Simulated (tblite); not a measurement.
# Geometry relaxation, with input and output: CH6BrFSi2

- system: CH6BrFSi2, SMILES F[SiH](Br)C[SiH3]
- method: IPEA1-xTB, R-SCC (tblite 0.8.0)

The geometry comes from this level: GFN2-xTB.

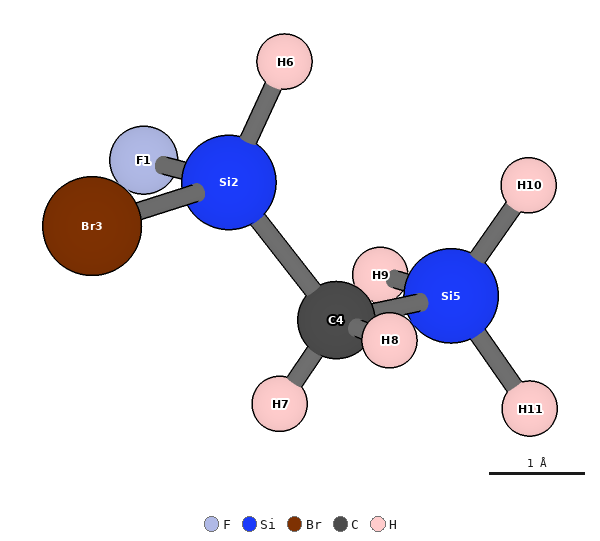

Figure 1. The input geometry (ball-and-stick view, seen at a tilt; atoms are numbered from 1 in the order of the input). Bond lengths as drawn: Br–Si 2.21 Å, C–H 1.09 Å, C–Si 1.88 to 1.91 Å, F–Si 1.61 Å and H–Si 1.44 to 1.47 Å.

### Key numbers

| quantity | value |
| --- | --- |
| outcome | converged |
| total energy | −19.053951 hartree |
| largest force | 0.096 eV/Å |
| dipole moment | 1.85 D |
| hardware | 1 thread of Arm Neoverse V1, 24 GiB of memory available, shared host |
| wall time | 0.74 s |
| peak memory | 0.11 GiB |

Settings chosen away from the usual ones: fmax. These settings are looser than, or depart from, a standard set-up, so the numbers are not reference values for this system.

### Input file (job.py)
```python
"""IPEA1-xTB geometry optimisation with ASE"""
import json
import numpy as np
from ase.io import read
from tblite.ase import TBLite
from ase.units import Hartree
from ase.units import Debye
from ase.optimize import BFGS

atoms = read("molecule.xyz")
start = atoms.get_positions()

atoms.calc = TBLite(method="IPEA1-xTB", charge=0, verbosity=0)
opt = BFGS(atoms, trajectory="opt.traj", logfile="-")
done = opt.run(fmax=0.1, steps=400)
print("converged:", done, "after", opt.nsteps, "steps")
print(f"Energy: {atoms.get_potential_energy() / Hartree:.6f} Eh")
print(f"Dipole: {np.linalg.norm(atoms.get_dipole_moment()) / Debye:.4f} D")
print("Charges:", np.round(atoms.get_charges(), 4))
print("Final positions (angstrom):")
for a in atoms:
    print(f"{a.symbol:<2} {a.x:12.6f} {a.y:12.6f} {a.z:12.6f}")
print(f"largest displacement {np.linalg.norm(atoms.positions - start, axis=1).max():.4f} angstrom")
json.dump(dict(energy=atoms.get_potential_energy(), forces=atoms.get_forces().tolist(), dipole=atoms.get_dipole_moment().tolist(), charges=atoms.get_charges().tolist(),
               symbols=atoms.get_chemical_symbols(), start=start.tolist(), final=atoms.positions.tolist(), success=bool(done)), open("results.json", "w"))
```

### File molecule.xyz
```
11

F     -0.277700     0.099260     2.317090
Si     0.827060    -0.343080     1.240090
Br     1.641970    -2.235080     2.033510
C     -0.013310    -0.624790    -0.415660
Si    -0.854440     0.930920    -1.131130
H      1.872300     0.651120     1.321740
H     -0.761810    -1.412440    -0.307500
H      0.717340    -0.998400    -1.133600
H     -1.880390     1.397030    -0.200670
H      0.172920     1.961160    -1.303350
H     -1.443930     0.574310    -2.420520
```

Command:
```bash
python job.py
```

### Output
```
Step     Time          Energy          fmax
BFGS:    0 19:02:38     -518.395247        1.268817
BFGS:    1 19:02:38     -518.446171        0.524764
BFGS:    2 19:02:38     -518.464778        0.227689
BFGS:    3 19:02:38     -518.470139        0.212689
BFGS:    4 19:02:38     -518.478322        0.185673
BFGS:    5 19:02:38     -518.481741        0.169625
BFGS:    6 19:02:38     -518.484429        0.096475
converged: True after 6 steps
Energy: -19.053951 Eh
Dipole: 1.8517 D
Charges: [-0.17    0.3006 -0.0393 -0.1106  0.1196 -0.0454  0.0563  0.0549 -0.0577
 -0.0543 -0.0542]
Final positions (angstrom):
F     -0.287775     0.124347     2.291043
Si     0.836288    -0.365723     1.284457
Br     1.668259    -2.252284     2.045395
C     -0.004293    -0.611754    -0.409151
Si    -0.845007     0.923348    -1.124420
H      1.844777     0.637133     1.303106
H     -0.753725    -1.415373    -0.303119
H      0.713888    -1.008343    -1.144692
H     -1.860569     1.397269    -0.237339
H      0.129713     1.955229    -1.312666
H     -1.441547     0.616161    -2.392613
largest displacement 0.0507 angstrom
```

### Trajectory as extended XYZ (Å, eV, eV/Å), 7 frames, from step=0 to step=6
```
11
Properties=species:S:1:pos:R:3:forces:R:3 step=0 energy=-518.39525
F    -0.2777    0.0993    2.3171    0.2416   0.0230  -0.4850
Si    0.8271   -0.3431    1.2401    0.4249   0.1493   1.1862
Br    1.6420   -2.2351    2.0335    0.0531   0.0993  -0.0456
C    -0.0133   -0.6248   -0.4157   -0.2348   0.7873  -0.1644
Si   -0.8544    0.9309   -1.1311   -0.0344   0.2748  -0.0005
H     1.8723    0.6511    1.3217   -0.5080  -0.3797  -0.1643
H    -0.7618   -1.4124   -0.3075   -0.2704  -0.4241   0.0482
H     0.7173   -0.9984   -1.1336    0.2770  -0.2705  -0.3825
H    -1.8804    1.3970   -0.2007    0.4529  -0.1608  -0.5147
H     0.1729    1.9612   -1.3034   -0.5833  -0.4059   0.0131
H    -1.4439    0.5743   -2.4205    0.1814   0.3073   0.5095
11
Properties=species:S:1:pos:R:3:forces:R:3 step=1 energy=-518.44617
F    -0.2742    0.0996    2.3102    0.0219   0.1124  -0.2161
Si    0.8331   -0.3409    1.2570    0.1465  -0.0755   0.4982
Br    1.6427   -2.2337    2.0329    0.1104  -0.0377   0.0180
C    -0.0167   -0.6135   -0.4180   -0.0359   0.1379  -0.0903
Si   -0.8549    0.9348   -1.1311   -0.0228   0.1216  -0.0325
H     1.8650    0.6457    1.3194   -0.2326  -0.1378  -0.1139
H    -0.7657   -1.4185   -0.3068    0.0551  -0.0257   0.0142
H     0.7213   -1.0023   -1.1391   -0.0306  -0.0657  -0.0648
H    -1.8739    1.3947   -0.2080    0.2781  -0.0777  -0.3512
H     0.1646    1.9554   -1.3032   -0.3996  -0.2186  -0.0147
H    -1.4413    0.5787   -2.4132    0.1094   0.2670   0.3531
11
Properties=species:S:1:pos:R:3:forces:R:3 step=2 energy=-518.46478
F    -0.2732    0.1023    2.3039   -0.1437   0.1645  -0.0118
Si    0.8376   -0.3424    1.2717   -0.0542  -0.2006  -0.0404
Br    1.6455   -2.2344    2.0332    0.1502  -0.1466   0.0749
C    -0.0181   -0.6085   -0.4205    0.0959  -0.0503   0.0808
Si   -0.8556    0.9384   -1.1319    0.0558  -0.1166   0.0207
H     1.8583    0.6415    1.3163   -0.0260   0.0353  -0.0746
H    -0.7649   -1.4201   -0.3064    0.1261   0.0908   0.0052
H     0.7212   -1.0045   -1.1415   -0.1023   0.0040   0.0215
H    -1.8662    1.3925   -0.2176    0.0621   0.0183  -0.1452
H     0.1537    1.9492   -1.3035   -0.1678   0.0057  -0.0477
H    -1.4383    0.5858   -2.4036    0.0037   0.1955   0.1166
11
Properties=species:S:1:pos:R:3:forces:R:3 step=3 energy=-518.47014
F    -0.2752    0.1057    2.3020   -0.1309   0.1415  -0.0063
Si    0.8380   -0.3460    1.2751   -0.0699  -0.1650  -0.0868
Br    1.6487   -2.2369    2.0345    0.1389  -0.1398   0.0801
C    -0.0169   -0.6074   -0.4198    0.1113  -0.0845   0.1005
Si   -0.8547    0.9373   -1.1317    0.0795  -0.1540   0.0541
H     1.8560    0.6409    1.3142   -0.0139   0.0317  -0.0621
H    -0.7630   -1.4193   -0.3061    0.1031   0.0820   0.0097
H     0.7198   -1.0051   -1.1420   -0.0835   0.0096   0.0219
H    -1.8632    1.3922   -0.2225   -0.0159   0.0477  -0.0641
H     0.1481    1.9477   -1.3044   -0.0787   0.0808  -0.0566
H    -1.4375    0.5908   -2.3993   -0.0402   0.1500   0.0095
11
Properties=species:S:1:pos:R:3:forces:R:3 step=4 energy=-518.47832
F    -0.2812    0.1145    2.2979   -0.0459   0.0596  -0.0505
Si    0.8374   -0.3552    1.2798   -0.0342  -0.0581  -0.0297
Br    1.6573   -2.2443    2.0386    0.0830  -0.0594   0.0669
C    -0.0125   -0.6071   -0.4161    0.1001  -0.1042   0.0924
Si   -0.8512    0.9317   -1.1296    0.0830  -0.1188   0.0845
H     1.8513    0.6401    1.3092   -0.0375  -0.0271  -0.0371
H    -0.7579   -1.4168   -0.3054    0.0134   0.0081   0.0264
H     0.7160   -1.0063   -1.1429    0.0015  -0.0077  -0.0092
H    -1.8589    1.3931   -0.2319   -0.1180   0.0770   0.0578
H     0.1372    1.9476   -1.3073    0.0494   0.1685  -0.0602
H    -1.4374    0.6028   -2.3924   -0.0948   0.0620  -0.1412
11
Properties=species:S:1:pos:R:3:forces:R:3 step=5 energy=-518.48174
F    -0.2847    0.1197    2.2950   -0.0002   0.0125  -0.0737
Si    0.8366   -0.3606    1.2818    0.0088  -0.0164   0.0367
Br    1.6627   -2.2487    2.0417    0.0441   0.0027   0.0538
C    -0.0087   -0.6086   -0.4128    0.0660  -0.0900   0.0534
Si   -0.8482    0.9273   -1.1272    0.0423  -0.0299   0.0532
H     1.8483    0.6391    1.3062   -0.0473  -0.0568  -0.0234
H    -0.7553   -1.4156   -0.3045   -0.0337  -0.0415   0.0347
H     0.7143   -1.0071   -1.1436    0.0517  -0.0275  -0.0267
H    -1.8588    1.3947   -0.2354   -0.1115   0.0632   0.0727
H     0.1327    1.9502   -1.3097    0.0604   0.1509  -0.0486
H    -1.4389    0.6095   -2.3914   -0.0805   0.0328  -0.1318
11
Properties=species:S:1:pos:R:3:forces:R:3 step=6 energy=-518.48443
F    -0.2878    0.1244    2.2910    0.0199  -0.0220  -0.0717
Si    0.8363   -0.3657    1.2845    0.0388  -0.0016   0.0673
Br    1.6683   -2.2523    2.0454    0.0138   0.0474   0.0482
C    -0.0043   -0.6118   -0.4092    0.0119  -0.0564  -0.0088
Si   -0.8450    0.9234   -1.1244   -0.0145   0.0706  -0.0011
H     1.8448    0.6371    1.3031   -0.0306  -0.0590  -0.0093
H    -0.7537   -1.4154   -0.3031   -0.0528  -0.0713   0.0354
H     0.7139   -1.0083   -1.1447    0.0786  -0.0450  -0.0263
H    -1.8606    1.3973   -0.2373   -0.0594   0.0291   0.0488
H     0.1297    1.9552   -1.3127    0.0292   0.0878  -0.0273
H    -1.4416    0.6162   -2.3926   -0.0350   0.0204  -0.0551
```

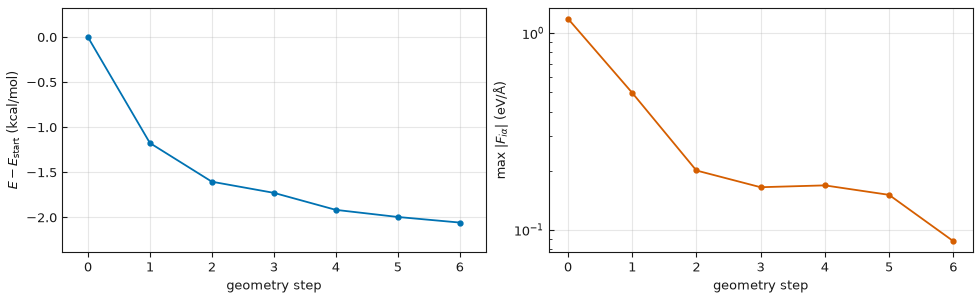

Figure 2. Progress of the relaxation, step by step (steps are counted from 0).

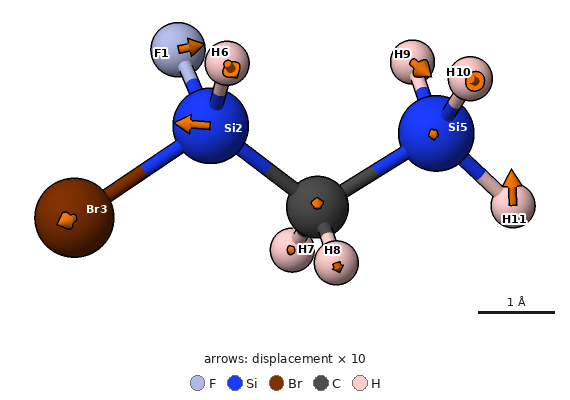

Figure 3. The starting structure with the displacements as orange arrows, magnified 10 times (ball-and-stick view, seen at a tilt). The two geometries are laid on each other by the best rigid fit. Over 6 geometry steps the energy falls by 2.06 kcal/mol. The largest force component goes from 1.2 to 0.088 eV/Å. The largest moves after the best rigid fit, 0.051 Å, are those of Si2 and H11. By element the largest moves are Si 0.051 Å, H 0.050 Å, F 0.038 Å, Br 0.034 Å, C 0.017 Å. Among the contacts that change: Si5–H10 1.465 → 1.432 Å, Si2–C4 1.878 → 1.907 Å, Si5–H11 1.462 → 1.435 Å, Si2–H6 1.445 → 1.422 Å. Among the angles that change: C4–Si2–H6 118.5° → 114.5°, F1–Si2–Br3 104.4° → 108.3°, C4–Si5–H11 108.0° → 110.2°. (Atoms are counted from 1 in the order of the input.)
